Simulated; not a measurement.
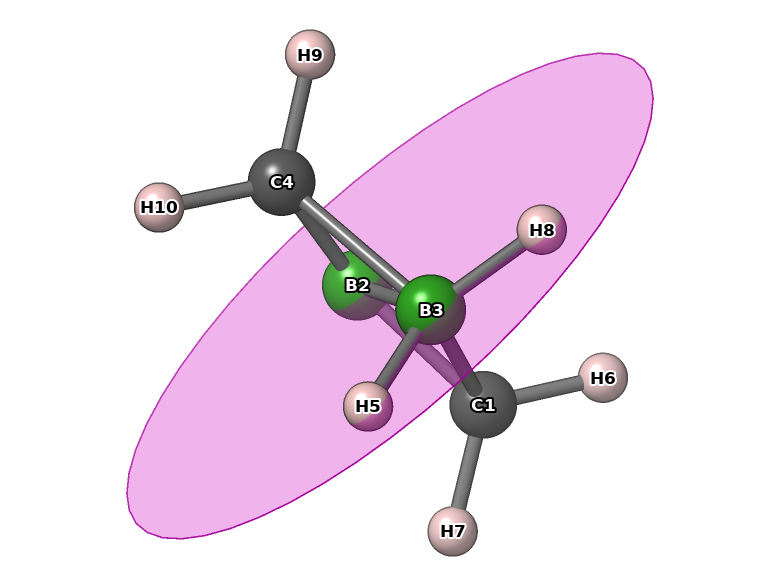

A disc through the centre of mass is drawn in. Distant atoms are faded towards the background colour. Computed geometry: PBE0-D4/def2-TZVP optimisation. No frequency run is at hand to confirm it as a minimum.

Is the plane of the disc a mirror plane of the structure?

Answer. Yes. The reflection leaves B2, B3, H5, H8 in place and moves C1 ↔ C4; H6 ↔ H9; H7 ↔ H10. The point group is C2v.

Time and hardware: the PBE0-D4/def2-TZVP run behind this (10 atoms in its input) took 23 s (wall time) on 2 threads of Arm Neoverse V1. The host was shared, and the program was a development build.
